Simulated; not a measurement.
## Two runs on C₄H₁₂N₂S₂W

System: C₄H₁₂N₂S₂W (WS2(NMe2)2), charge +1, multiplicity 2.
Method of the first run: UKS PBE-D4/def2-SVP.

The geometry: PBE-D4/def2-SVP start. Text and figures count atoms from 1; the logs count them from 0 in places.

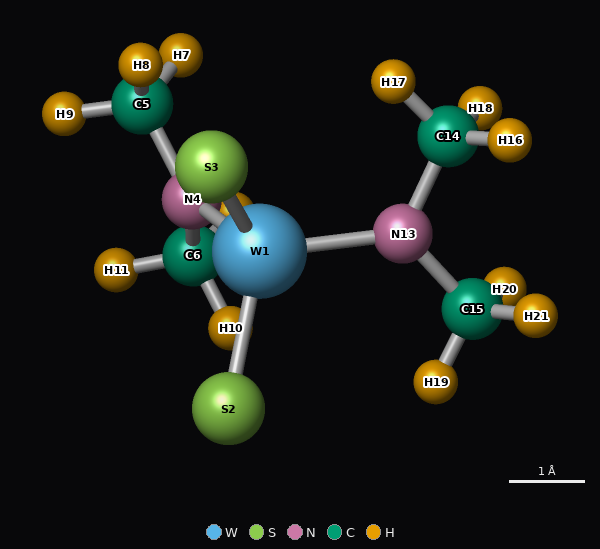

**Figure 1.** The starting structure (ball-and-stick view, seen at a tilt; atoms are numbered from 1 in the order of the input). Sticks mark near contacts. Bond lengths as drawn: C–H 1.10 to 1.12 Å, C–N 1.46 Å, N–W 1.96 Å and S–W 2.17 Å.

Input file, the first run:
```yaml
crystal:
  periodic: [false, false, false]
  atoms:
    - {symbol: W, position_ang: [1.096461, 0.005929, 0.769827]}
    - {symbol: S, position_ang: [1.027427, 0.043405, 2.935815]}
    - {symbol: S, position_ang: [3.117695, -0.016891, -0.009591]}
    - {symbol: N, position_ang: [0.175092, 1.587427, 0.075957]}
    - {symbol: C, position_ang: [0.575137, 2.394752, -1.068597]}
    - {symbol: C, position_ang: [-1.092882, 2.010274, 0.659303]}
    - {symbol: H, position_ang: [-0.176586, 2.328440, -1.890352]}
    - {symbol: H, position_ang: [1.553783, 2.061317, -1.458040]}
    - {symbol: H, position_ang: [0.657846, 3.468147, -0.777085]}
    - {symbol: H, position_ang: [-1.355663, 1.384420, 1.533967]}
    - {symbol: H, position_ang: [-1.031706, 3.068778, 1.005030]}
    - {symbol: H, position_ang: [-1.921016, 1.939809, -0.084459]}
    - {symbol: N, position_ang: [0.147044, -1.587618, 0.144433]}
    - {symbol: C, position_ang: [0.304621, -2.053324, -1.228828]}
    - {symbol: C, position_ang: [-0.832380, -2.358095, 0.899150]}
    - {symbol: H, position_ang: [0.627853, -3.120487, -1.245083]}
    - {symbol: H, position_ang: [1.070288, -1.459020, -1.763358]}
    - {symbol: H, position_ang: [-0.655354, -1.978147, -1.791705]}
    - {symbol: H, position_ang: [-0.891279, -1.999179, 1.942508]}
    - {symbol: H, position_ang: [-1.845847, -2.282826, 0.438757]}
    - {symbol: H, position_ang: [-0.550523, -3.437109, 0.912349]}
basis:
  gaussian: {orbitals: def2-SVP}
total_charge: 1
magnetization: {spin_polarized: true, initial_magnetization: 1}
hamiltonian: {xc: pbe, dispersion: d4}
scf: {lower_state_search: "off"}
output: {orbitals: {seedname: orbitals}}
relax: {f_tol: 0.03, max_steps: 70}
```

Command:
```bash
dft run in.yaml --threads 2 --pin off --events-out ev --progress --plain --max-ram 20480MiB --backend cuda --devices 0, --max-vram 18GiB
```

Hardware: 2 CPU threads, shared host.

Output, shortened to warnings, some set-up lines, iterations and results (the first run):
```
[...]
mean field evaluation 1: about -30750.6534 eV, gradient 8.3e1 eV
mean field evaluation 2: about -30367.3704 eV, gradient 2.6e2 eV
mean field evaluation 4: about -30733.0869 eV, gradient 1.1e2 eV
mean field evaluation 8: about -30787.1448 eV, gradient 6.6e0 eV
mean field evaluation 16: about -30787.2610 eV, gradient 2.9e-1 eV
mean field evaluation 32: about -30787.2613 eV, gradient 6.0e-6 eV
relax step   1: F+E_penalty+E_count = -30787.93906267 eV  Δ(F+E_penalty+E_count) = +0.000e0 eV  max|allowed force component| = 9.315e-1 eV/Å  Δτ_max = 0.0000 Å  (28 SCF …
relax step   2: F+E_penalty+E_count = -30787.99745644 eV  Δ(F+E_penalty+E_count) = -5.839e-2 eV  max|allowed force component| = 2.191e-1 eV/Å  Δτ_max = 0.0848 Å  (41 SCF …
relax step   3: F+E_penalty+E_count = -30788.00404343 eV  Δ(F+E_penalty+E_count) = -6.587e-3 eV  max|allowed force component| = 5.340e-2 eV/Å  Δτ_max = 0.0497 Å  (32 SCF …
relax step   4: F+E_penalty+E_count = -30788.00778769 eV  Δ(F+E_penalty+E_count) = -3.744e-3 eV  max|allowed force component| = 2.378e-2 eV/Å  Δτ_max = 0.0707 Å  (32 SCF …
mean field evaluation 64: about -30787.3360 eV, gradient 1.2e-3 eV
relax step   5: F+E_penalty+E_count = -30788.00837141 eV  Δ(F+E_penalty+E_count) = -5.837e-4 eV  max|allowed force component| = 1.187e-1 eV/Å  Δτ_max = 0.1062 Å  (33 SCF …
relax step   6: F+E_penalty+E_count = -30788.00989471 eV  Δ(F+E_penalty+E_count) = -1.523e-3 eV  max|allowed force component| = 9.223e-3 eV/Å  Δτ_max = 0.0092 Å  (28 SCF …
Total energy: -30788.00996015 eV, -1131.4384971727 hartree
Atom 0 at     1.086640     0.004101     0.762320 Å, force     0.000054     0.002048    -0.000263 eV/Å
Atom 1 at     1.063770     0.070820     2.912108 Å, force     0.000204     0.000092    -0.002096 eV/Å
Atom 2 at     3.107473    -0.048093     0.032222 Å, force    -0.002175    -0.000138     0.001293 eV/Å
Atom 3 at     0.122755     1.594069     0.044090 Å, force    -0.004587    -0.000120     0.007270 eV/Å
Atom 4 at     0.556068     2.403979    -1.085427 Å, force    -0.005081     0.001407     0.001449 eV/Å
Atom 5 at    -1.093457     2.068869     0.694930 Å, force     0.007211    -0.002368    -0.007736 eV/Å
Atom 6 at    -0.251919     2.445893    -1.850385 Å, force     0.000356     0.000380    -0.001868 eV/Å
Atom 7 at     1.476830     2.000106    -1.539541 Å, force     0.003037     0.000223    -0.003719 eV/Å
Atom 8 at     0.740209     3.450176    -0.749587 Å, force     0.001582     0.000017     0.000632 eV/Å
Atom 9 at    -1.434339     1.366081     1.477472 Å, force    -0.003472     0.001183     0.006368 eV/Å
Atom 10 at    -0.906497     3.058542     1.170661 Å, force     0.003142     0.000565     0.002703 eV/Å
Atom 11 at    -1.898247     2.204925    -0.060335 Å, force    -0.002495    -0.000400    -0.001764 eV/Å
Atom 12 at     0.095334    -1.591757     0.101333 Å, force     0.003752    -0.003206    -0.006982 eV/Å
Atom 13 at     0.337016    -2.111147    -1.240549 Å, force    -0.004277     0.002426     0.009223 eV/Å
Atom 14 at    -0.858492    -2.366868     0.882657 Å, force     0.001094    -0.000040    -0.005344 eV/Å
Atom 15 at     0.840116    -3.102979    -1.177335 Å, force     0.003161    -0.000184     0.002221 eV/Å
Atom 16 at     0.981357    -1.430869    -1.827152 Å, force     0.004624    -0.001530    -0.005628 eV/Å
Atom 17 at    -0.630299    -2.257825    -1.769050 Å, force    -0.002391     0.000541    -0.002018 eV/Å
Atom 18 at    -1.002177    -1.932871     1.886901 Å, force    -0.002621    -0.000491     0.003839 eV/Å
Atom 19 at    -1.835075    -2.409498     0.349709 Å, force    -0.001834    -0.000352     0.001172 eV/Å
Atom 20 at    -0.497054    -3.415649     0.984956 Å, force     0.000716    -0.000053     0.001248 eV/Å
Dipole moment:    -1.151427    -0.000739    -0.811743 e Å
Checks for a lower state left out: stability, starts, cluster_reference, orbital_swaps, neighbouring_geometries, increment
```

The second run used a changed input.

The two runs side by side:

```tsv
quantity	the first run	the second run
outcome	converged	converged
total energy (hartree)	−1131.438497	−1131.751443
HOMO (eV)	−10.08	0.94
LUMO (eV)	−9.77	1.95
⟨S²⟩	0.763	0.754
largest force (eV/Å)	0.011	0.031
basis functions	212	212
wall time (shared host)	24 s	81 s
```

What was changed in the input?

The change (lines with − go, lines with + come):
```diff
-total_charge: 1
+total_charge: -1
```

The total energies belong to different systems, so their difference says nothing on which is more stable or more accurate. The largest force goes from 0.011 to 0.031 eV/Å. The HOMO goes from −10.08 to 0.94 eV. The LUMO goes from −9.77 to 1.95 eV.

Output, shortened to warnings, some set-up lines, iterations and results (the second run):
```
[...]
mean field evaluation 1: about -30782.4463 eV, gradient 5.1e1 eV
mean field evaluation 2: about -30727.2012 eV, gradient 1.2e2 eV
mean field evaluation 4: about -30792.7538 eV, gradient 2.4e1 eV
mean field evaluation 8: about -30795.4990 eV, gradient 5.9e-1 eV
mean field evaluation 16: about -30795.3562 eV, gradient 9.6e-4 eV
[... 12 lines ...]
relax step  10: F+E_penalty+E_count = -30796.47863862 eV  Δ(F+E_penalty+E_count) = -3.053e-2 eV  max|allowed force component| = 2.547e-1 eV/Å  Δτ_max = 0.1954 Å  (32 SCF …
relax step  11: F+E_penalty+E_count = -30796.50707941 eV  Δ(F+E_penalty+E_count) = -2.844e-2 eV  max|allowed force component| = 2.582e-1 eV/Å  Δτ_max = 0.1906 Å  (26 SCF …
mean field evaluation 128: about -30795.7531 eV, gradient 2.6e-6 eV
relax step  12: F+E_penalty+E_count = -30796.52056949 eV  Δ(F+E_penalty+E_count) = -1.349e-2 eV  max|allowed force component| = 1.475e-1 eV/Å  Δτ_max = 0.0961 Å  (26 SCF …
relax step  13: F+E_penalty+E_count = -30796.52558220 eV  Δ(F+E_penalty+E_count) = -5.013e-3 eV  max|allowed force component| = 2.917e-2 eV/Å  Δτ_max = 0.0465 Å  (27 SCF …
Total energy: -30796.52564825 eV, -1131.7514429385 hartree
Atom 0 at     1.169646     0.007490     0.843595 Å, force    -0.001116    -0.005520    -0.003448 eV/Å
Atom 1 at     1.089183     0.588901     2.981124 Å, force     0.002502     0.009288     0.004054 eV/Å
Atom 2 at     3.177382    -0.561519     0.095970 Å, force     0.004657    -0.007644     0.001960 eV/Å
Atom 3 at     0.253899     1.426438    -0.228133 Å, force    -0.027565    -0.008389    -0.002702 eV/Å
Atom 4 at     0.968252     2.579536    -0.732605 Å, force    -0.012362    -0.000188     0.002425 eV/Å
Atom 5 at    -1.177065     1.639327    -0.174504 Å, force    -0.000563    -0.008485    -0.011933 eV/Å
Atom 6 at     0.607205     2.866837    -1.755114 Å, force     0.003154     0.001458     0.011433 eV/Å
Atom 7 at     2.050829     2.355451    -0.798765 Å, force    -0.001689     0.001371     0.001834 eV/Å
Atom 8 at     0.841854     3.483106    -0.079035 Å, force     0.001702    -0.005265    -0.002305 eV/Å
Atom 9 at    -1.691079     0.713544     0.154240 Å, force     0.019955     0.019819    -0.005735 eV/Å
Atom 10 at    -1.454849     2.451402     0.547887 Å, force    -0.001142    -0.006351    -0.016845 eV/Å
Atom 11 at    -1.593385     1.935694    -1.174432 Å, force     0.013321     0.000746     0.025120 eV/Å
Atom 12 at    -0.123621    -1.426240     0.321239 Å, force    -0.013460     0.013328    -0.024814 eV/Å
Atom 13 at    -0.524934    -1.649349    -1.051668 Å, force    -0.012310     0.008491     0.000909 eV/Å
Atom 14 at    -0.367059    -2.576660     1.164726 Å, force    -0.001236     0.001531    -0.011776 eV/Å
Atom 15 at     0.078050    -2.459619    -1.539931 Å, force    -0.016435     0.006721     0.004343 eV/Å
Atom 16 at    -0.383174    -0.725586    -1.648315 Å, force     0.001540    -0.020830     0.021686 eV/Å
Atom 17 at    -1.603083    -1.954181    -1.127863 Å, force     0.029168    -0.000537     0.005169 eV/Å
Atom 18 at    -0.087945    -2.345009     2.211127 Å, force     0.001473    -0.002024    -0.001318 eV/Å
Atom 19 at    -1.449162    -2.871882     1.148357 Å, force     0.011015    -0.001613    -0.000530 eV/Å
Atom 20 at     0.219068    -3.477679     0.842099 Å, force    -0.000610     0.004095     0.002473 eV/Å
Dipole moment:    -0.918165    -0.005653    -0.661915 e Å
Checks for a lower state left out: stability, starts, cluster_reference, orbital_swaps, neighbouring_geometries, increment
```

For the second run: The highest filled orbital lies above zero: either the extra electron isn't bound at this level, or the self-interaction error of the functional lifts the level.

Hardware used for the timed runs behind this: one NVIDIA H100 GPU, with 2 threads of AMD EPYC 7R13. The machines and some GPUs were shared with other jobs. The program was a development build.
